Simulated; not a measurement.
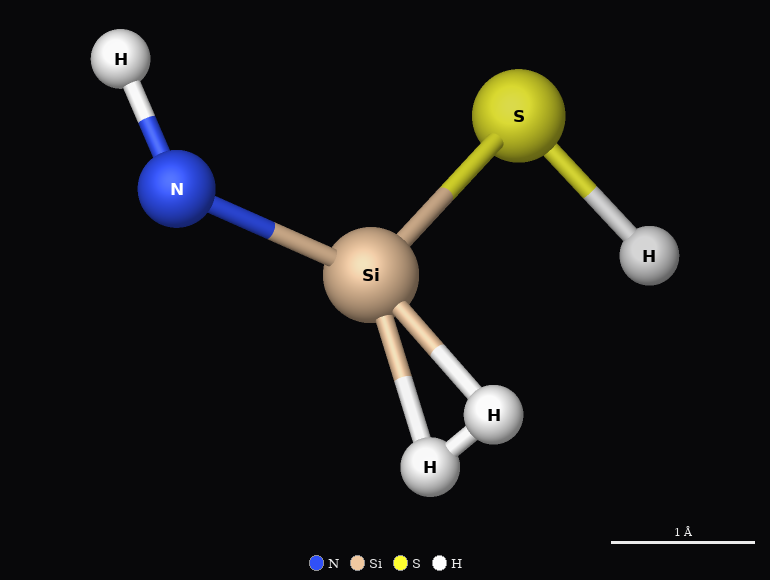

The structure as it stands in the input.

The calculation was set up as follows.

```yaml
crystal:
  periodic: [false, false, false]
  atoms:
    - {symbol: N, position_ang: [-0.823709, 0.627279, -0.870327]}
    - {symbol: Si, position_ang: [-0.050845, -0.190412, 0.325227]}
    - {symbol: S, position_ang: [1.979401, -0.401421, 0.265288]}
    - {symbol: H, position_ang: [-0.507637, -0.352477, 1.659947]}
    - {symbol: H, position_ang: [-0.370965, 1.053947, -1.667826]}
    - {symbol: H, position_ang: [-0.880067, -0.741579, 1.403330]}
    - {symbol: H, position_ang: [1.974052, -1.101546, 1.420771]}
basis:
  gaussian: {orbitals: def2-SVP}
total_charge: 1
hamiltonian: {xc: pbe, dispersion: d4}
relax: {f_tol: 0.03, max_steps: 250}
```

It was started with:

```sh
dft run in.yaml --threads 2 --pin off --events-out ev --progress --plain --max-ram 4352MiB
```

What the program printed (its end):

```
805 factors; their error is unknown
mean field -20240.79781556 eV, -743.8356000165 hartree, gradient 1.3e-5 eV, S^2 0.000000; 1 other end points of the search recorded, 0 dependent functions left out
the calculation of the forces begins
reference -20240.79784387 eV, -743.8356010567 hartree; 20, 20 occupied and 50, 50 virtual orbitals, 805 factors
Total energy: -20240.92367454 eV, -743.8402252485 hartree
Atom 0 at    -0.831907     0.509060    -0.757787 Å, force    -0.008814     0.000542    -0.018063 eV/Å
Atom 1 at     0.376555     0.046570     0.168360 Å, force     0.006852    -0.004625     0.015297 eV/Å
Atom 2 at     2.176838    -0.388344     1.115252 Å, force     0.005927     0.012677     0.007383 eV/Å
Atom 3 at    -1.192766    -0.098711     1.335523 Å, force     0.005129     0.000614     0.003070 eV/Å
Atom 4 at    -0.780268     0.833682    -1.736664 Å, force    -0.003780     0.002284     0.004920 eV/Å
Atom 5 at    -0.603783    -0.348784     1.818686 Å, force    -0.005417     0.002265    -0.005805 eV/Å
Atom 6 at     2.175561    -1.659681     0.593039 Å, force     0.000104    -0.013758    -0.006801 eV/Å
Dipole moment:    -0.100635    -0.250454     0.059799 e Å
```

Cost: the run behind this (7 atoms in its input) needed 22 s of wall time on 2 threads of AMD EPYC 7R43. The host was shared, and the program was a development build.
